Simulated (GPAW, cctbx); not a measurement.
# Bonding in TiB as X-rays see it

Aim: compute the bonding part of the density of TiB, find which reflections carry it, and see how it biases an ordinary refinement.

The structure was built from the zinc-blende structure type, with a starting volume within about 10 % of a database entry's, and then relaxed; it need not be the stable form. All numbers below are calculated.

## 1. Relax the structure

The density hangs on the geometry, so cell and atoms are relaxed first, with the symmetry held. The cutoff is set higher than for the density because stress converges slowly with plane waves.

Settings: GPAW 26.7.0, PBE, 670 eV, 7×7×7 k-points, Fermi–Dirac width 0.1 eV, BFGS to 0.03 eV/Å.

```text
cell
1.0
     0.000000000    2.177915134    2.177915134
     2.177915134    0.000000000    2.177915134
     2.177915134    2.177915134    0.000000000
Ti B
1 1
Direct
0.000000000 0.000000000 0.000000000
0.750000000 0.750000000 0.750000000
```

```console
$ OMP_NUM_THREADS=1 mpirun -n 4 gpaw python run.py > gpaw.log
```

```text
BFGS:    0      -10.136106        5.086817
BFGS:    1      -11.068087        3.384550
BFGS:    2      -11.936016        0.642738
BFGS:    3      -11.980163        0.116455
BFGS:    4      -11.982803        0.005471
cell  3.5050 3.5050 3.5050  60.00 60.00 60.00
volume 30.448 A^3, largest force 0.000 eV/A, largest stress 0.06 GPa
```

The cell moved far, while the k-mesh and basis were chosen for the start, so the final shape may be somewhat biased.

After 4 steps the volume has changed by +47.4 % and the energy by -1.847 eV; the largest stress left is 0.06 GPa. It took 11 s on 4 cores of Arm Neoverse V2 (shared host), peak memory 0.71 GiB.

Relaxed structure: F-43m (no. 216), a = 4.9569 Å, b = 4.9569 Å, c = 4.9569 Å, α = 90.00°, β = 90.00°, γ = 90.00°.

```csv
atom,mult.,x,y,z
Ti1,4,0,0,0
B1,4,1/4,3/4,3/4
```

## 2. Density and charge transfer

X-rays see the whole electron density, so the PAW density is rebuilt with its core regions. Subtracting spherical free atoms from the same code cancels the cores and leaves the deformation density Δρ, the part due to bonding.

Settings: PBE, 550 eV, 8×8×8 k-points, Fermi–Dirac width 0.1 eV; primitive cell of 2 atoms.

```console
$ OMP_NUM_THREADS=1 mpirun -n 4 gpaw python run.py > gpaw.log
```

```text
|iter:   1|       0s |  -13.315915 | -0.66 |       |
|iter:   2|       1s |  -12.844091 | -1.81 | -0.82 |
|iter:   3|       1s |  -11.939058 | -0.79 | -0.89 |
...
|iter:   7|       1s |  -11.924792c| -4.88 | -3.06 |
|iter:   8|       2s |  -11.924793c| -6.70 | -3.99 |
|iter:   9|       2s |  -11.924793c| -7.69c| -4.47c|
```

```text
grid (40, 40, 40)  electrons 27.000  moved by bonding 0.547 e
deformation density beyond 0.5 A of the nuclei: max 0.340, min -0.284 e/A^3
atom        x       y       z   Voronoi charge  moment
Ti1    0.0000  0.0000  0.0000      0.333       0.00
B 2    0.2500  0.2500  0.2500     -0.333       0.00
mean inner potential of superposed free atoms 17.638 V
total magnetic moment 0.000 muB
```

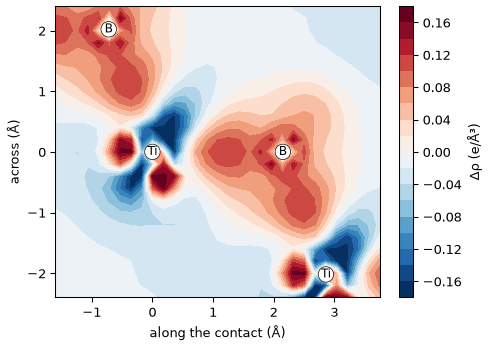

Deformation density in a plane through the shortest contact of the Ti atom at the origin; red gains electrons, blue loses them.

B gains most (-0.33 e) and Ti loses most (+0.33 e), as electronegativity suggests. Such charges fall far short of formal ones, since overlapping free atoms already put density on their neighbours. Along the shortest contact from the Ti atom at the map's origin, Ti–B at 2.15 Å, Δρ is +0.12 e/Å³ at the midpoint and highest, +0.12, 1.26 Å from Ti (points within 0.5 Å of a nucleus left out): a bond charge, the mark of covalency, pulled towards B. Point values carry grid noise of about 0.01 e/Å³. The run needed 9 iterations, 5 s.

## 3. Structure factors

The Fourier components of Δρ, added to those of the free atoms, give the static X-ray structure factors; the Mott–Bethe relation turns them into the Fourier components V of the potential that fast electrons feel.

```text
static structure factors of the conventional cell: F in electrons, V (Mott-Bethe) in volts
   h  k  l      d  |F| table  |F| free   |F| DFT   change   |V| free  |V| DFT  change %
   1  1  1  2.8619    68.381    68.209    68.335    0.126     6.886    6.790     -1.4
   0  2  0  2.4785    53.247    52.999    52.054   -0.945     3.468    3.686      6.3
   0  2  2  1.7525    62.556    62.490    62.480   -0.009     5.260    5.261      0.0
   1  3  1  1.4946    49.838    49.830    49.616   -0.214     3.423    3.443      0.6
   2  2  2  1.4309    40.666    40.662    40.960    0.298     2.107    2.084     -1.1
   0  4  0  1.2392    49.828    49.895    49.471   -0.424     3.358    3.383      0.7
   1  3  3  1.1372    40.901    40.996    41.126    0.130     2.405    2.399     -0.2
   0  4  2  1.1084    33.216    33.335    33.234   -0.101     1.603    1.607      0.3
   2  4  2  1.0118    43.041    43.133    43.177    0.043     2.499    2.498     -0.1
   3  3  3  0.9540    35.790    35.891    36.053    0.162     1.865    1.859     -0.3
   1  5  1  0.9540    35.790    35.891    35.659   -0.232     1.865    1.873      0.4
```

The largest X-ray change is -0.94 e on 020, 1.8 % of |F|. For electrons V goes as (Z − F)/g², so a change of F counts against Z − F, which is small at low angle and wherever the atoms' terms cancel: |V| of 020 moves by +6.3 % (3.47 to 3.69 V) against -1.8 % in |F|. The last three rows change by 0.23 e or less, against 0.94 e at the top: the effect is concentrated at low angle. The tabulated Hartree–Fock atoms differ from the free DFT atoms by up to 0.25 e, so the choice of reference atom matters too.

## 4. Which functional?

The same geometry is run with other functionals, to see whether the bonding signal is larger than the spread between approximations. Free atoms are LDA for LDA and PBE otherwise; meta-GGAs and hybrids keep PBE cores. Any other changed setting is in the row's label.

```csv
run,ΔF 020 (e),ΔF 040 (e),ΔF 222 (e),q(B) (e),moved (e),time
PBE,-0.945,-0.424,+0.298,-0.333,0.547,5 s
LDA,-0.923,-0.421,+0.262,-0.319,0.534,4.8 s
RPBE,-0.942,-0.434,+0.329,-0.341,0.554,5.1 s
r2SCAN,-1.009,-0.502,+0.357,-0.368,0.593,7.8 s
PBE 300 eV,-0.942,-0.442,+0.312,-0.330,0.544,3.9 s
PBE 750 eV,-0.945,-0.425,+0.298,-0.333,0.548,6.9 s
PBE 3×3×3,-1.032,-0.407,+0.317,-0.341,0.539,3.9 s
PBE 2×2×2 (unsound),-0.901,-0.403,+0.309,-0.312,0.522,3.8 s
```

At the base's settings ΔF(020) spans -1.009 to -0.923 e, a spread of 9 % of the PBE value; over the three listed reflections the spread is at most 32 %, so the sign holds and the size hangs on the functional. The run marked unsound (k-mesh far too coarse) misses ΔF(020) by 0.044 e. Times are from shared hosts.

## 5. What a spherical-atom refinement makes of it

Routine crystallography fits spherical atoms. To see the bias, intensities are simulated from tabulated atoms plus the DFT change ΔF, so that bonding alone can misfit (964 reflections of the full sphere, merged to the counts below, to 0.5 Å, 0.5 % proportional noise plus counting noise, assumed isotropic U as listed, Δρ smeared by the mean U) and refined with cctbx over different ranges.

| range | data | R1 | GooF | U Ti1 (true 0.0059) | U B1 (true 0.0086) | largest shift (Å) | Δρ max, min (e/Å³) |
| --- | --- | --- | --- | --- | --- | --- | --- |
| all data | 70 | 0.0037 | 2.54 | 0.0059 | 0.0086 | 0.0000 | 0.11, -0.18 |
| low resolution, d > 0.84 | 19 | 0.0049 | 4.10 | 0.0058 | 0.0081 | 0.0000 | 0.06, -0.08 |
| high order, d < 0.75 | 43 | 0.0026 | 1.59 | 0.0058 | 0.0086 | 0.0000 | 0.07, -0.12 |
| occupancies free, d > 0.7 | 31 | 0.0043 | 3.09 | 0.0058 | 0.0102 | 0.0000 | 0.07, -0.10 |

With all data GooF is 2.54, so the misfit of spherical atoms stands above the noise; the top residual peak lies 0.58 Å from Ti and 1.56 Å from B. No U is off by more than 3 s.u. at low resolution. Symmetry fixes every coordinate, so the shifts are zero by construction. With Ti1 held at 1 and the scale free, the other occupancies refine to B1 1.042(0.016), within three s.u. of full.

## 6. Answer

Bonding moves 0.55 e in the primitive cell of TiB and changes the structure factors of the conventional cell in the table above by at most 0.94 e (020, 1.8 %). The shortest bond, Ti–B, has Δρ = +0.12 e/Å³ at its midpoint, a covalent bond charge. At the base's settings ΔF(020) spans -1.009 to -0.923 e, a spread of 9 % of the PBE value; over the three listed reflections the spread is at most 32 %, so the sign holds and the size hangs on the functional. With all data GooF is 2.54, so the misfit of spherical atoms stands above the noise. Limits: static density, frozen cores, no spin–orbit coupling.

[Outputs are excerpts: Python notices, other lines and further rows are left out; steps that failed or that the build refused (PBEsol, TPSS) are not shown.]

[Logs are printed without paths, hosts, clocks, repeated set-up lines and the standing remarks that a program may print on its own settings, such as how far it seeks lower states.]
